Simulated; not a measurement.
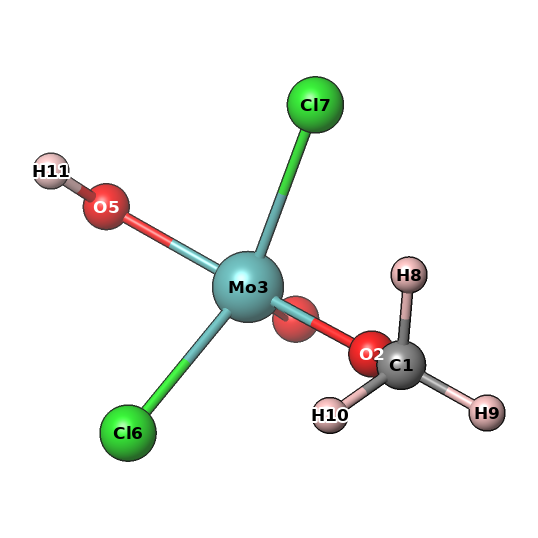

O2 lies behind C1. The molecule seen a little off the C1–O2 bond, C1 in front. Distant atoms are faded towards the background colour. Charge 0, singlet. The computed structure is the end point of a PBE-D4/def2-SVP optimisation. No frequency run is at hand to confirm it as a minimum.

What is the torsion angle H8–C1–O2–Mo3? The sign is positive where the front bond must turn clockwise to cover the back bond.

Answer. −59°, synclinal (gauche).

Time and hardware: the calculation behind this (11 atoms in its input) needed 2.5 min on 2 threads of AMD EPYC 7R13. The host was shared with other jobs. The program was a development build.
